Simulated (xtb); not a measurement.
# Energy and gradient calculation, with input and output: AlH5S (charge +1)

AlH5S, charge +1, multiplicity 2, computed with GFN1-xTB (xtb 6.7.1 later snapshot).

The geometry is that of the parent species in another charge or spin state. The geometry comes from this level: GFN2-xTB.

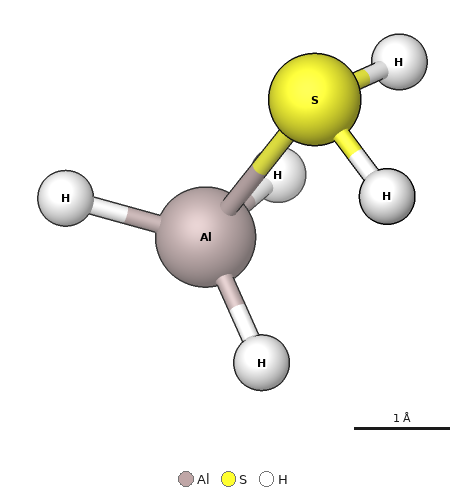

The input geometry (ball-and-stick view, seen at a tilt). Sticks mark near contacts.

Input (in.coord):
```
$coord angs
    -0.5392500    -0.7624300    -0.4945800  Al
     0.9369700     0.5423400     1.0462100  S
    -0.3281600    -2.1797600     0.1157500  H
    -1.8158900     0.0709300    -0.1122900  H
     0.2657600    -0.3278200    -1.7716900  H
    -0.0016900     1.4730600     1.2021300  H
     1.4822600     1.1836700     0.0144700  H
$end
```

Run on 1 thread of Arm Neoverse V1, 24 GiB of memory available, shared host.

Run as:
```bash
xtb --grad --chrg 1 --uhf 1 --gfn 1 -- in.coord > run.log 2> xtb.err
```

Log:
```
* xtb version 6.7.1
   ID    Z sym.   atoms
    1   13 Al     1
    2   16 S      2
    3    1 H      3-7

           -------------------------------------------------
          |                Calculation Setup                |
           -------------------------------------------------

          program call               : xtb --grad --chrg 1 --uhf 1 --gfn 1 -- in.coord
          coordinate file            : in.coord
          omp threads                :                     1

           -------------------------------------------------
          |                 G F N 1 - x T B                 |
           -------------------------------------------------

      * Hamiltonian:
        H0-scaling (s, p, d)           1.850000    2.250000    2.000000
        zeta-weighting                 0.000000
      * Dispersion:
        s8                             2.400000
        a1                             0.630000
        a2                             5.000000
        s9                             0.000000
      * Repulsion:
        kExp                           1.500000
        rExp                           1.000000
      * Coulomb:
        alpha                          2.000000
        third order                    atomic
        anisotropic                    false
      * Halogen bond correction:
        rad-scale                      1.300000
        damping                        0.440000

          ...................................................
          :                      SETUP                      :
          :.................................................:
          :  # basis functions                  30          :
          :  # atomic orbitals                  28          :
          :  # shells                           16          :
          :  # electrons                        13          :
          :  # halogen bonds                     0          :
          :  max. iterations                   250          :
          :  Hamiltonian                  GFN1-xTB          :
          :  restarted?                      false          :
          :  GBSA solvation                  false          :
          :  PC potential                    false          :
          :  electronic temp.          300.0000000     K    :
          :  accuracy                    1.0000000          :
          :  -> integral cutoff          0.2500000E+02      :
          :  -> integral neglect         0.1000000E-07      :
          :  -> SCF convergence          0.1000000E-05 Eh   :
          :  -> wf. convergence          0.2000000E-04 e    :
          :  Broyden damping             0.4000000          :
          :  net charge                          1          :
          :  unpaired electrons                  1          :
          ...................................................

 iter      E             dE          RMSdq      gap      omega  full diag
   1     -7.0326078 -0.703261E+01  0.431E+00    7.28       0.0  T
   2     -7.1111568 -0.785489E-01  0.373E+00    3.81       1.0  T
   3     -7.1556747 -0.445180E-01  0.209E+00    5.65       1.0  T
   4     -7.1560432 -0.368458E-03  0.190E+00    6.24       1.0  T
   5     -7.1510492  0.499395E-02  0.148E+00    7.10       1.0  T
   6     -7.1740144 -0.229651E-01  0.838E-01    6.16       1.0  T
   7     -7.1734744  0.539924E-03  0.816E-01    6.41       1.0  T
   8     -7.1770105 -0.353609E-02  0.517E-01    6.54       1.0  T
   9     -7.1777457 -0.735179E-03  0.417E-01    6.62       1.0  T
  10     -7.1779794 -0.233704E-03  0.377E-01    6.69       1.0  T
  11     -7.1790584 -0.107894E-02  0.134E-01    6.86       1.0  T
  12     -7.1792033 -0.144921E-03  0.570E-02    6.94       1.0  T
  13     -7.1792334 -0.300729E-04  0.199E-02    6.91       1.9  T
  14     -7.1792373 -0.398920E-05  0.176E-03    6.92      21.5  T
  15     -7.1792374 -0.336063E-07  0.328E-04    6.92     115.3  T
  16     -7.1792374 -0.939683E-09  0.994E-05    6.92     380.2  T
  17     -7.1792374 -0.861391E-10  0.206E-05    6.92    1836.4  T

   *** convergence criteria satisfied after 17 iterations ***

         #    Occupation            Energy/Eh            Energy/eV
      -------------------------------------------------------------
         1        2.0000           -1.1296179             -30.7385
         2        2.0000           -0.7796264             -21.2147
         3        2.0000           -0.7603067             -20.6890
         4        2.0000           -0.7494151             -20.3926
         5        1.9999           -0.6741971             -18.3458
         6        1.6389           -0.6661537             -18.1270
         7        1.3612           -0.6650698             -18.0975 (HOMO)
         8                         -0.4107458             -11.1770 (LUMO)
         9                         -0.3930370             -10.6951
        10                         -0.3509470              -9.5498
        11                         -0.3275346              -8.9127
        12                         -0.3239519              -8.8152
       ...                                ...                  ...
        28                          0.8507975              23.1514
      -------------------------------------------------------------
                  HL-Gap            0.2543240 Eh            6.9205 eV
             Fermi-level           -0.6017596 Eh          -16.3747 eV

 SCC (total)                   0 d,  0 h,  0 min,  0.005 sec
 SCC setup                      ...        0 min,  0.000 sec (  1.566%)
 Dispersion                     ...        0 min,  0.000 sec (  0.606%)
 classical contributions        ...        0 min,  0.000 sec (  0.137%)
 integral evaluation            ...        0 min,  0.001 sec ( 19.884%)
 iterations                     ...        0 min,  0.002 sec ( 44.847%)
 molecular gradient             ...        0 min,  0.002 sec ( 31.074%)
 printout                       ...        0 min,  0.000 sec (  1.647%)

         :::::::::::::::::::::::::::::::::::::::::::::::::::::
         ::                     SUMMARY                     ::
         :::::::::::::::::::::::::::::::::::::::::::::::::::::
         :: total energy              -7.147346309785 Eh    ::
         :: gradient norm              0.031860261603 Eh/a0 ::
         :: HOMO-LUMO gap              6.920508178265 eV    ::
         ::.................................................::
         :: SCC energy                -7.179237373840 Eh    ::
         :: -> electrostatic           0.112393112488 Eh    ::
         :: repulsion energy           0.033606044112 Eh    ::
         :: dispersion energy         -0.001714980057 Eh    ::
         :: halogen bond corr.         0.000000000000 Eh    ::
         :: add. restraining           0.000000000000 Eh    ::
         :: total charge               1.000000000005 e     ::
         :::::::::::::::::::::::::::::::::::::::::::::::::::::

           -------------------------------------------------
          |                Property Printout                |
           -------------------------------------------------

    * Orbital Energies and Occupations

         #    Occupation            Energy/Eh            Energy/eV
      -------------------------------------------------------------
         1        2.0000           -1.1296179             -30.7385
         2        2.0000           -0.7796264             -21.2147
         3        2.0000           -0.7603067             -20.6890
         4        2.0000           -0.7494151             -20.3926
         5        1.9999           -0.6741971             -18.3458
         6        1.6389           -0.6661537             -18.1270
         7        1.3612           -0.6650698             -18.0975 (HOMO)
         8                         -0.4107458             -11.1770 (LUMO)
         9                         -0.3930370             -10.6951
        10                         -0.3509470              -9.5498
        11                         -0.3275346              -8.9127
        12                         -0.3239519              -8.8152
        13                         -0.3068074              -8.3487
        14                         -0.3020390              -8.2189
        15                         -0.2946157              -8.0169
        16                         -0.2834805              -7.7139
        17                         -0.2832691              -7.7081
        18                         -0.2731952              -7.4340
       ...                                ...                  ...
        28                          0.8507975              23.1514
      -------------------------------------------------------------
                  HL-Gap            0.2543240 Eh            6.9205 eV
             Fermi-level           -0.6017596 Eh          -16.3747 eV

  Mulliken/CM5 charges         n(s)   n(p)   n(d)
     1      0.49572  0.24930   1.225  1.101  0.178
     2     -0.04590 -0.17270   1.893  4.164 -0.011
     3      0.05224  0.13167   0.948  0.000  0.000
     4      0.01891  0.09588   0.981  0.000  0.000
     5      0.01777  0.09489   0.982  0.000  0.000
     6      0.23075  0.30062   0.769  0.000  0.000
     7      0.23052  0.30035   0.769  0.000  0.000

Wiberg/Mayer (AO) data.
largest (>0.10) Wiberg bond orders for each atom

 ---------------------------------------------------------------------------
     #   Z sym  total        # sym  WBO       # sym  WBO       # sym  WBO
 ---------------------------------------------------------------------------
     1  13      2.659 --     3      0.693     5      0.672     4      0.670
                             2      0.556
     2  16      2.434 --     7      0.908     6      0.908     1      0.556
     3   1      0.789 --     1      0.693
     4   1      0.731 --     1      0.670
     5   1      0.733 --     1      0.672
     6   1      0.947 --     2      0.908
     7   1      0.947 --     2      0.908
 ---------------------------------------------------------------------------

Topologies differ in total number of bonds
Writing topology from bond orders to xtbtopo.mol

 dipole moment from electron density (au)
     X       Y       Z
  -0.2031   0.1442  -0.2862  total (Debye):    0.964

           -------------------------------------------------
          | TOTAL ENERGY               -7.147346309785 Eh   |
          | GRADIENT NORM               0.031860261603 Eh/α |
          | HOMO-LUMO GAP               6.920508178265 eV   |
           -------------------------------------------------

------------------------------------------------------------------------
------------------------------------------------------------------------
 total:
 *  cpu-time:     0 d,  0 h,  0 min,  0.011 sec
 * ratio c/w:     1.000 speedup
 SCF:
 *  cpu-time:     0 d,  0 h,  0 min,  0.005 sec
 * ratio c/w:     1.000 speedup
```

Standard error:
```
normal termination of xtb
```

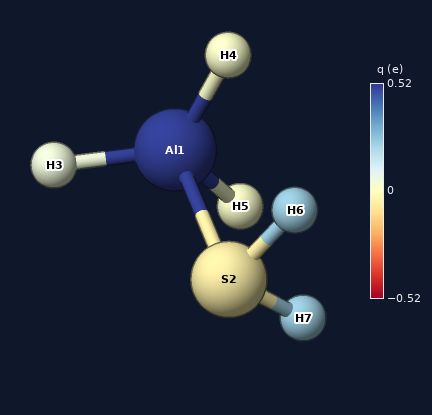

Mulliken charges, as the colour of each atom (ball-and-stick view, seen at a tilt; atoms are numbered from 1 in the order of the input). By element: Al +0.50, S −0.05 and H +0.02 to +0.23 e.

Results in brief:

| quantity | value |
| --- | --- |
| outcome | converged |
| electrons treated | 13 |
| total energy | −7.147346 hartree |
| dispersion energy | −0.001715 hartree |
| basis functions | 30 |
| largest force | 0.986 eV/Å |
| peak memory | 0.073 GiB |

Notes:

The record of the run, not the program, notes: no spin polarisation: high-spin states lie too high.
